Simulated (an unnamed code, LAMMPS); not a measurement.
# Molecular dynamics of liquid K2CO3 at 1190 K (102 atoms), part 3 of 3

How do the atoms of liquid K2CO3 at 1190 K (102 atoms) move, and what local order do they keep?

unnamed code; Kohn-Sham DFT, PBE, PAW (set soft_2), plane waves.

The cell: 17 C, 51 O and 34 K. The network of bonds at the start is that of the classical potential that made the cell. Only the Γ point is sampled, in a cell whose shortest periodic width is 13 Å.

So far, density (g/cm³): step 5 (local order late in the run) 1.9.

### 6. Single point at the last frame

The last frame is solved once more, with the analyses that the dynamics left out.

Contents of input.yaml:

```yaml
crystal:
  lattice:
    - [12.7103, 0.0, 0.0]
    - [0.0, 12.7103, 0.0]
    - [0.0, 0.0, 12.7103]
  atoms:
    - { symbol: C, position: [0.45172, 0.11334, 0.32675] }
    - { symbol: O, position: [0.35273, 0.1306, 0.35083] }
    - { symbol: O, position: [0.52493, 0.14095, 0.40222] }
    - { symbol: O, position: [0.48846, 0.05278, 0.25963] }
    - { symbol: C, position: [0.81552, 0.6336, 0.83554] }
    - { symbol: O, position: [0.82305, 0.73246, 0.86547] }
    - { symbol: O, position: [0.73611, 0.57357, 0.86219] }
    - { symbol: O, position: [0.8724, 0.601, 0.75287] }
    - { symbol: C, position: [0.07383, 0.48857, 0.97789] }
    - { symbol: O, position: [0.15774, 0.53456, 0.99596] }
    - { symbol: O, position: [0.07113, 0.43652, 0.88441] }
    - { symbol: O, position: [0.03546, 0.44918, 0.05939] }
    - { symbol: C, position: [0.4135, 0.78859, 0.96102] }
    - { symbol: O, position: [0.47613, 0.77056, 0.03832] }
    - { symbol: O, position: [0.41519, 0.89351, 0.92391] }
    - { symbol: O, position: [0.33644, 0.71764, 0.93241] }
    - { symbol: C, position: [0.36452, 0.72407, 0.31088] }
    - { symbol: O, position: [0.29308, 0.66075, 0.27447] }
    - { symbol: O, position: [0.34379, 0.80789, 0.3407] }
    - { symbol: O, position: [0.46052, 0.70377, 0.2716] }
    - { symbol: C, position: [0.34143, 0.24248, 0.89978] }
    - { symbol: O, position: [0.32382, 0.20393, 0.99474] }
    - { symbol: O, position: [0.36004, 0.17202, 0.83533] }
    - { symbol: O, position: [0.33709, 0.34422, 0.8974] }
    - { symbol: C, position: [0.6512, 0.40731, 0.13941] }
    - { symbol: O, position: [0.72591, 0.46811, 0.17466] }
    - { symbol: O, position: [0.55911, 0.41315, 0.19334] }
    - { symbol: O, position: [0.67114, 0.33407, 0.07227] }
    - { symbol: C, position: [0.85067, 0.69647, 0.37629] }
    - { symbol: O, position: [0.79326, 0.62738, 0.42395] }
    - { symbol: O, position: [0.94183, 0.66877, 0.32885] }
    - { symbol: O, position: [0.83551, 0.7893, 0.37912] }
    - { symbol: C, position: [0.13519, 0.33597, 0.42035] }
    - { symbol: O, position: [0.18307, 0.30856, 0.49817] }
    - { symbol: O, position: [0.06078, 0.40089, 0.41687] }
    - { symbol: O, position: [0.1851, 0.32624, 0.33051] }
    - { symbol: C, position: [0.8351, 0.16794, 0.38639] }
    - { symbol: O, position: [0.92992, 0.17661, 0.36177] }
    - { symbol: O, position: [0.77021, 0.24104, 0.33993] }
    - { symbol: O, position: [0.80488, 0.08355, 0.41248] }
    - { symbol: C, position: [0.20823, 0.59507, 0.62545] }
    - { symbol: O, position: [0.12304, 0.56358, 0.67448] }
    - { symbol: O, position: [0.19377, 0.62169, 0.51224] }
    - { symbol: O, position: [0.28715, 0.62925, 0.6692] }
    - { symbol: C, position: [0.58432, 0.90059, 0.64194] }
    - { symbol: O, position: [0.64812, 0.83966, 0.69075] }
    - { symbol: O, position: [0.56493, 0.87718, 0.54836] }
    - { symbol: O, position: [0.58329, 0.99002, 0.68072] }
    - { symbol: C, position: [0.82974, 0.19331, 0.74173] }
    - { symbol: O, position: [0.91918, 0.17475, 0.77461] }
    - { symbol: O, position: [0.80805, 0.263, 0.66776] }
    - { symbol: O, position: [0.75156, 0.16695, 0.8072] }
    - { symbol: C, position: [0.12255, 0.93158, 0.64527] }
    - { symbol: O, position: [0.22371, 0.93625, 0.6385] }
    - { symbol: O, position: [0.08396, 0.86558, 0.71369] }
    - { symbol: O, position: [0.0619, 0.94158, 0.56334] }
    - { symbol: C, position: [0.72793, 0.98992, 0.06622] }
    - { symbol: O, position: [0.76617, 0.03837, 0.14515] }
    - { symbol: O, position: [0.74185, 0.88758, 0.07661] }
    - { symbol: O, position: [0.64679, 0.03032, 0.02344] }
    - { symbol: C, position: [0.0765, 0.00645, 0.1253] }
    - { symbol: O, position: [0.9946, 0.0264, 0.07412] }
    - { symbol: O, position: [0.08753, 0.91561, 0.16882] }
    - { symbol: O, position: [0.16353, 0.06444, 0.11737] }
    - { symbol: C, position: [0.50285, 0.4596, 0.60999] }
    - { symbol: O, position: [0.49317, 0.52633, 0.67895] }
    - { symbol: O, position: [0.5328, 0.4765, 0.51855] }
    - { symbol: O, position: [0.49817, 0.36141, 0.61996] }
    - { symbol: K, position: [0.67318, 0.64321, 0.62084] }
    - { symbol: K, position: [0.14201, 0.74976, 0.35003] }
    - { symbol: K, position: [0.62847, 0.52965, 0.34545] }
    - { symbol: K, position: [0.21899, 0.04489, 0.93002] }
    - { symbol: K, position: [0.82083, 0.16235, 0.98962] }
    - { symbol: K, position: [0.92567, 0.93031, 0.88691] }
    - { symbol: K, position: [0.94809, 0.37098, 0.24725] }
    - { symbol: K, position: [0.41333, 0.65231, 0.53601] }
    - { symbol: K, position: [0.98116, 0.15407, 0.57392] }
    - { symbol: K, position: [0.601, 0.70611, 0.14566] }
    [... 18 atom lines left out ...]
    - { symbol: K, position: [0.98046, 0.59271, 0.53264] }
    - { symbol: K, position: [0.05867, 0.68132, 0.15678] }
    - { symbol: K, position: [0.36756, 0.94461, 0.4682] }
    - { symbol: K, position: [0.64134, 0.97565, 0.3665] }
    - { symbol: K, position: [0.40582, 0.92024, 0.13384] }
    - { symbol: K, position: [0.32506, 0.55112, 0.86163] }
kpoints:
  mp_grid: { grid: [1, 1, 1] }
hamiltonian:
  xc: pbe
scf:
  occupations: { method: fixed }
output:
  forces: true
  stress: true
  populations: intrinsic
  dos:
    method: { smearing: { sigma: 0.08 } }
    de: 0.1
    projected: { site_lists: { C: [C], K: [K], O: [O] } }
  eigenvalues: true
  write_density: true
  write_potential: true
  volumetric_format: npy
  elf: true
```

Launch:

```sh
dft run input.yaml --threads 4 --pin off --max-ram 8192MiB --backend cpu --events-out ev --progress --plain --runs-dir out
```

Numbers of over 12 decimals in the logs are rounded to 6 here.

Output:

```text
[...]
Crystal: 102 atoms, lattice volume = 2053.371 Å³
Basis set: ecut = 420 eV, 40243 PW (Γ), exchange–correlation on 180×180×180 points (8 copies of the dense FFT grid, shifted against one another)
Bands: 442, of which v1, the nominal top of the filled ones, is band 340 counted from 1 (339 counted from 0)
Symmetry: 1 space group operations
[...]
k-points: 1
[...]
SCF iter   1: F=—  HF=-85516.582162 eV  |F-HF|=—  |Δ(HF+E_count)|=         —  Δρ=2.92e-3  dr2=3.29e-1  ethr=1.77e-3  ⟨swp⟩=5.0  Hψ=1590  notcnv=0  defer=99
[...]
SCF iter  11: F=-85516.524448 eV  HF=-85516.524448 eV  |F-HF|=1.10e-8  |Δ(HF+E_count)|=   3.34e-8  Δρ=6.96e-7  dr2=1.25e-8  ethr=1.47e-11  ⟨swp⟩=21.0  Hψ=4056  notcnv=0
SCF 1 converged in 11 iterations: F = -85516.524448 eV  dr2 = 1.25e-8
[...]
WARN: The input density's exchange-correlation potential varies sharply where the density is thin. Do not read a vacuum level from v_tot or v_xc, or from such a field of the output density. On a cell that repeats whose density bears no net charge and no dipole along the vacuum's axis use v_es (v_loc + v_h of the components); [...]
SCF converged after 11 iterations
Free energy (F): -85516.524448 eV
[...]
Internal energy: -85516.524448 eV  (E = F + TS)
E sigma→0 (E₀):  -85516.524448 eV
Fermi energy:    3.583732 eV
[...]
--- Forces (eV/Å), atoms counted from 1 ---
  atom   1  C      0.84979735    -0.82168820     4.95266002
  atom   2  O      1.04326421    -0.38877649    -0.82070372
  atom   3  O     -1.66752440     0.72608455    -0.77309462
  atom   4  O     -0.84597401    -0.99020117    -2.39970351
  atom   5  C     -1.42450379     0.73538879    -3.50912733
  atom   6  O      1.03520964    -1.41205878     0.76791229
  atom   7  O      0.49438600     0.31832921     0.93228831
  atom   8  O      0.30028403     0.13900506     1.04050404
  atom   9  C      3.51067917    -5.81907085    -3.06149111
  atom  10  O      3.61676503     5.17115516    -0.02866566
  atom  11  O     -1.75498295     1.82305236     1.33330566
  atom  12  O     -4.67939975    -0.89229861     2.82573151
  atom  13  C     -2.67154462     1.89929400    -0.38142277
  atom  14  O     -0.60817664    -0.94061085    -1.79079093
[...]
atom 101  K     -0.61323772     0.67255946     0.43886432
  atom 102  K      0.02966285    -0.35578667     0.05909546
  max |Σ_I F_I| component: 6.73e-5 eV/Å
--- Stress (GPa, compression-positive) ---
        2.104407      -0.110242       0.529201
       -0.110242       3.887153       0.084543
        0.529201       0.084543       2.389945
  P = ⅓ Tr σ = 2.7938 GPa (27.938 kbar)
--- Band table (eV) ---
[...]
--- intrinsic populations: 102 sites ---
  site symbol       q [e]
     0      C      3.4264
     1      O      6.7689
     2      O      6.8526
[...]
101      K      8.1564
  spilling = 0.000000 (of n_electrons = 680.000000)
```

Wall time 37 s (4 threads of Arm Neoverse V2, shared host); peak memory 2.7 GiB; 2.3 min of CPU time.

The program notes that the exchange-correlation potential is rough where the density is thin.

The run gave:

* free energy: -85516.5244 eV
* free energy per atom: -838.3973 eV/atom
* SCF cycles: 11
* pressure: 2.794 GPa
* r.m.s. force component: 2.204 eV/Å
* longest force: 10.89 eV/Å
* Fermi energy: 3.584 eV
* gap (highest filled to lowest empty level): 1.451 eV

Neighbours are counted within 3.58 Å (O-K), 1.73 Å (O-C), the cutoffs taken from the dynamics.

Length of the force by element and coordination:

| element | coordination | atoms | mean length of the force (eV/Å) | spread | least | most |
| --- | --- | --- | --- | --- | --- | --- |
| C | all | 17 | 5.82 | 2.13 | 2.74 | 10.9 |
| K | all | 34 | 0.766 | 0.444 | 0.162 | 1.94 |
| K | 4 | 2 | 0.862 | 0.657 | 0.205 | 1.52 |
| K | 5 | 10 | 0.686 | 0.434 | 0.168 | 1.44 |
| K | 6 | 12 | 0.701 | 0.249 | 0.307 | 1.06 |
| K | 7 | 9 | 0.889 | 0.564 | 0.162 | 1.94 |
| K | 8 | 1 | 1.03 | 0 | 1.03 | 1.03 |
| O | all | 51 | 3.38 | 2.10 | 0.718 | 9.89 |
| O | 3 | 3 | 3.95 | 1.18 | 2.81 | 5.58 |
| O | 4 | 11 | 2.97 | 1.66 | 0.718 | 6.63 |
| O | 5 | 25 | 2.88 | 1.95 | 1.02 | 9.89 |
| O | 6 | 10 | 4.75 | 2.43 | 1.77 | 9.22 |
| O | 7 | 2 | 4.05 | 2.08 | 1.98 | 6.13 |

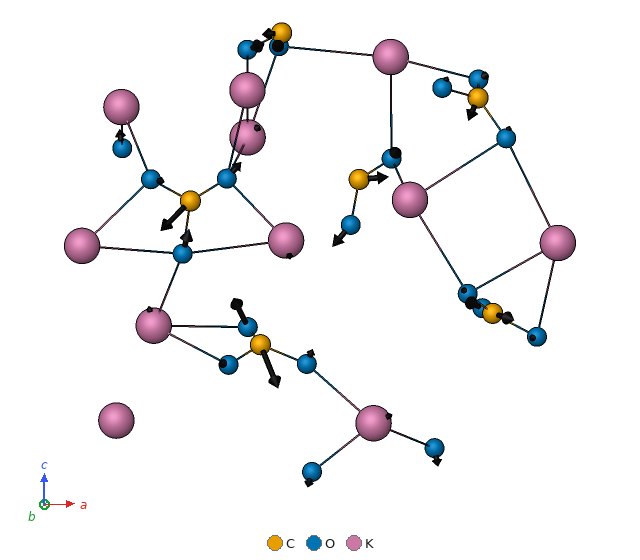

Forces as arrows; the longest in the cell is 10.9 eV/Å. Drawn is a slice 5 Å thick, seen along the normal of the ac plane. Bonds to atoms that aren't drawn are left out.

Intrinsic-atomic-orbital charges by element and coordination:

| element | coordination | atoms | mean charge (e) | spread | least | most |
| --- | --- | --- | --- | --- | --- | --- |
| C | all | 17 | 0.593 | 0.0248 | 0.552 | 0.631 |
| K | all | 34 | 0.850 | 0.0115 | 0.828 | 0.874 |
| K | 4 | 2 | 0.868 | 0.0056 | 0.862 | 0.874 |
| K | 5 | 10 | 0.856 | 0.011 | 0.838 | 0.873 |
| K | 6 | 12 | 0.848 | 0.0078 | 0.834 | 0.863 |
| K | 7 | 9 | 0.841 | 0.009 | 0.828 | 0.853 |
| K | 8 | 1 | 0.854 | 0 | 0.854 | 0.854 |
| O | all | 51 | -0.764 | 0.0452 | -0.856 | -0.678 |
| O | 3 | 3 | -0.727 | 0.0132 | -0.743 | -0.711 |
| O | 4 | 11 | -0.782 | 0.0424 | -0.856 | -0.691 |
| O | 5 | 25 | -0.760 | 0.0422 | -0.853 | -0.678 |
| O | 6 | 10 | -0.756 | 0.0471 | -0.843 | -0.679 |
| O | 7 | 2 | -0.818 | 0.0348 | -0.853 | -0.783 |

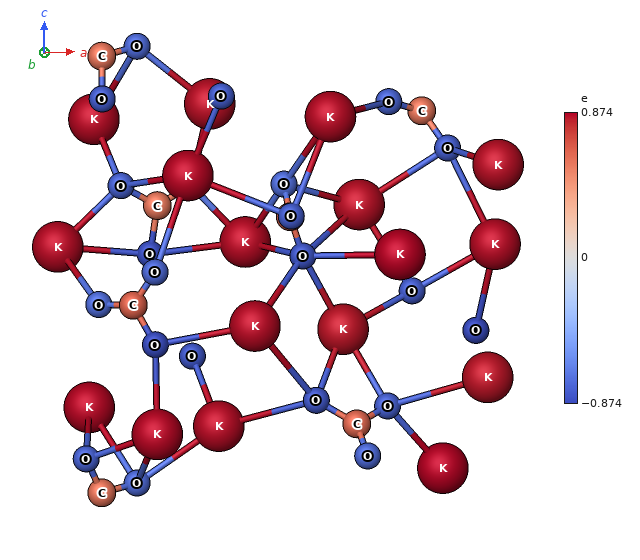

Atoms coloured by intrinsic-atomic-orbital charge. Drawn is a slice 5 Å thick, seen along the normal of the ac plane.

Density of states as counts of states in windows of 1 eV (from the Fermi level), total and the larger projections:

| from (eV) | to (eV) | total | O p | K s | C p | O s |
| --- | --- | --- | --- | --- | --- | --- |
| -10 | -9 | 0.1 | 0.0 | 0.0 | 0.0 | 0.0 |
| -9 | -8 | 23.9 | 12.9 | 0.6 | 0.2 | 6.9 |
| -8 | -7 | 32.7 | 19.7 | 0.5 | 5.6 | 5.2 |
| -7 | -6 | 69.5 | 43.9 | 0.7 | 15.2 | 7.6 |
| -6 | -5 | 9.8 | 6.1 | 0.1 | 2.4 | 1.0 |
| -5 | -4 | 0.0 | 0.0 | 0.0 | 0.0 | 0.0 |
| -4 | -3 | 31.9 | 30.4 | 0.6 | 0.1 | 0.0 |
| -3 | -2 | 79.0 | 75.5 | 1.2 | 0.3 | 0.1 |
| -2 | -1 | 37.2 | 35.9 | 0.3 | 0.1 | 0.0 |
| -1 | 0 | 21.2 | 20.6 | 0.1 | 0.0 | 0.0 |
| 0 | 1 | 0.8 | 0.8 | 0.0 | 0.0 | 0.0 |
| 1 | 2 | 2.4 | 0.2 | 1.6 | 0.1 | 0.2 |
| 2 | 3 | 17.6 | 2.7 | 9.0 | 2.3 | 0.7 |
| 3 | 4 | 29.8 | 4.7 | 12.7 | 4.2 | 0.7 |
| 4 | 5 | 50.2 | 5.0 | 13.0 | 4.9 | 0.7 |

The curve was stored every 0.10 eV, coarse against its broadening of 0.08 eV, so these counts are rough.

With fixed occupations the program's Fermi level is the highest filled level; weight inside the gap is the broadening of levels at its edges.

Between -26 and -10 eV lie 306 more states.

The stored curve holds about 612 of the 680 electrons; the rest, give or take the few that broadening carries across the Fermi level, lie in deeper levels below its range.

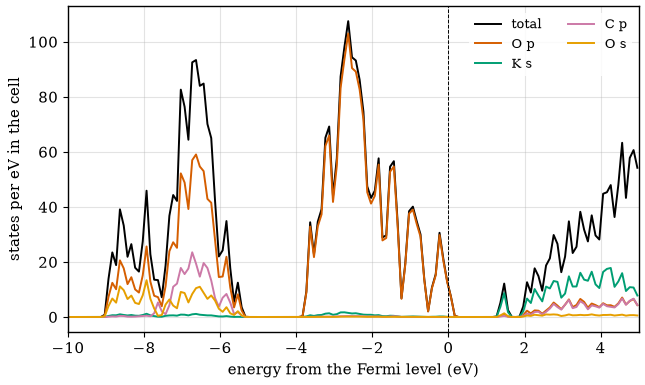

Total and projected density of states, with the broadening of the input.

The levels nearest the highest filled one (over half full), pooled over k-points and spins:

| level less the highest filled one (eV) | occupation |
| --- | --- |
| -0.684 | 2 |
| -0.396 | 2 |
| -0.250 | 2 |
| -0.215 | 2 |
| -0.157 | 2 |
| 0 | 2 |
| 1.45 | 0 |
| 2.06 | 0 |
| 2.25 | 0 |
| 2.35 | 0 |
| 2.54 | 0 |
| 2.63 | 0 |

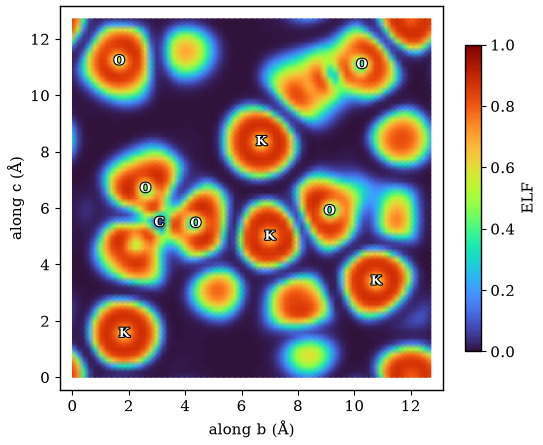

ELF in the bc plane at fractional x = 0.337, with atoms of O and C and K within 0.2 Å of it. It is the smooth field of the valence electrons, not physical close to the nuclei. The map starts off the cell's origin, so that atoms lie inside it.

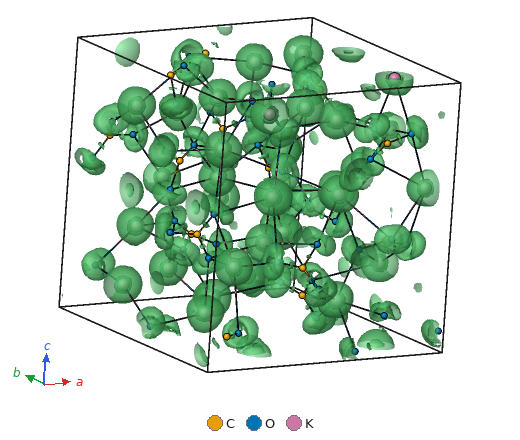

Surface of ELF = 0.82. Bonds to atoms that aren't drawn are left out.

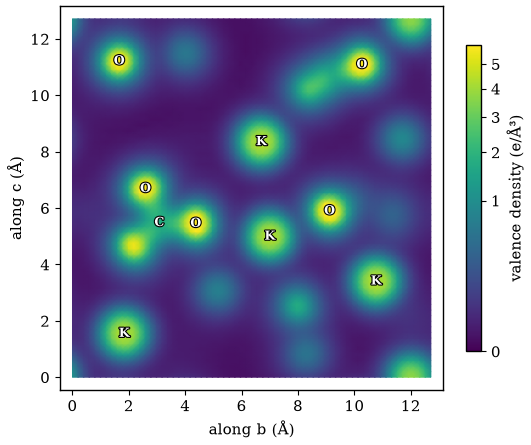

Valence density in the bc plane at fractional x = 0.337, with atoms of O and C and K within 0.2 Å of it. It is the smooth field of the valence electrons, not physical close to the nuclei. The map starts off the cell's origin, so that atoms lie inside it. The colour scale is stretched toward low values.

Mean intrinsic-atomic-orbital charges: C +0.59, K +0.85, O -0.76 e. The largest share in the top eV of filled states is O p (99 % of the projected weight), and in the lowest eV of empty states K s (66 % of the projected weight).

A closer look about O14, which has 4 bonded neighbours where the commonest count for O is 5: 8 atoms, nearest first, numbered in the order of the input, with positions taken from that point.

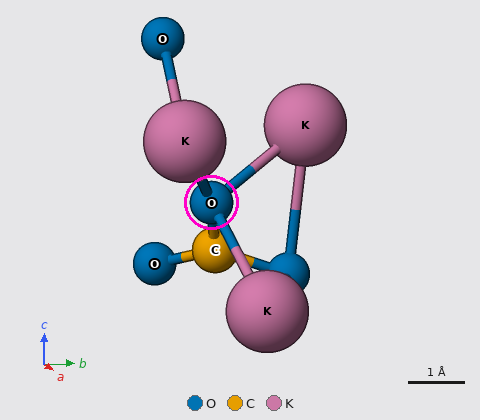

The atoms of the table, within 3.1 Å (arrows a, b, c point along x, y, z); some may hide others; the central atom is ringed.

| atom | x | y | z | distance (Å) | bonds | intrinsic-atomic-orbital charge (e) | Fx | Fy | Fz (eV/Å) |
| --- | --- | --- | --- | --- | --- | --- | --- | --- | --- |
| O14 | 0.00 | 0.00 | 0.00 | 0.00 | 4 | -0.74 | -0.61 | -0.94 | -1.79 |
| C13 | -0.80 | 0.23 | -0.98 | 1.29 | 3 | 0.55 | -2.67 | 1.90 | -0.38 |
| K78 | 1.59 | -0.82 | 1.36 | 2.25 | 4 | 0.87 | 1.29 | -0.46 | 0.65 |
| O15 | -0.77 | 1.56 | -1.45 | 2.27 | 6 | -0.79 | -0.48 | -3.68 | 0.37 |
| O16 | -1.78 | -0.67 | -1.35 | 2.33 | 4 | -0.76 | 2.95 | 3.20 | 0.67 |
| K101 | -0.89 | 1.90 | 1.21 | 2.43 | 5 | 0.87 | -0.61 | 0.67 | 0.44 |
| K87 | 2.14 | 0.58 | -1.67 | 2.78 | 7 | 0.83 | -0.22 | 0.27 | -0.38 |
| O20 | -0.20 | -0.85 | 2.97 | 3.09 | 6 | -0.84 | 0.64 | -0.45 | 1.76 |

The column of bonds counts only the pairs O-K within 3.58 Å, O-C within 1.73 Å; other neighbours, such as metal atoms beside each other in a compound, aren't counted, and periodic images can show an atom twice.

### 7. Results

```
mean temperature, second half                                : 1521 K
temperature swing, second half                               : 177 K
slope of the conserved energy against time, by least squares : -0.1023 meV/atom/ps
free energy per atom                                         : -838.3973 eV/atom
pressure                                                     : 2.794 GPa
r.m.s. force component                                       : 2.204 eV/Å
gap (highest filled to lowest empty level)             : 1.451 eV
wall time of the 3 DFT runs                                  : 36 min
```

What this shows: Over the second half of 140 fs the temperature averages 1521 K with swings of 177 K r.m.s. The conserved energy stays within 0.90 meV/atom, peak to peak. The mean temperature of 1521 K lies well off the 1190 K of the input: without a thermostat, the energy that the start releases heats the cell. The count of bonds goes from 252 in the first frame to 252 in the last, by one set of cutoffs: 39 pairs passed out of them and 39 came within. The run spans 0.14 ps, too short for its means to be equilibrium values. Counting bonds as in the table, all C atoms have 3, 35 % of K atoms have 6 and 49 % of O atoms have 5 bonded neighbours. Between filled and empty levels lie 1.45 eV (at Γ alone); a semilocal functional tends to put such gaps too low. In a disordered cell it changes from sample to sample and from frame to frame.

What to keep in mind: The network of bonds at the start is that of the classical potential that made the cell; in DFT 39 of its 252 bonded pairs passed out of the cutoffs and 39 came within them. The pressure of 2.8 GPa is that of one thermal frame at a volume set beforehand, without the kinetic term.

[Logs are printed without paths, hosts, clocks, repeated set-up lines and the standing remarks that a program may print on its own settings, such as how far it seeks lower states.]

[Hosts, paths, dates, database ids (printed as entryN), source tags and the programs' standing remarks are cut or masked in the printed files.]
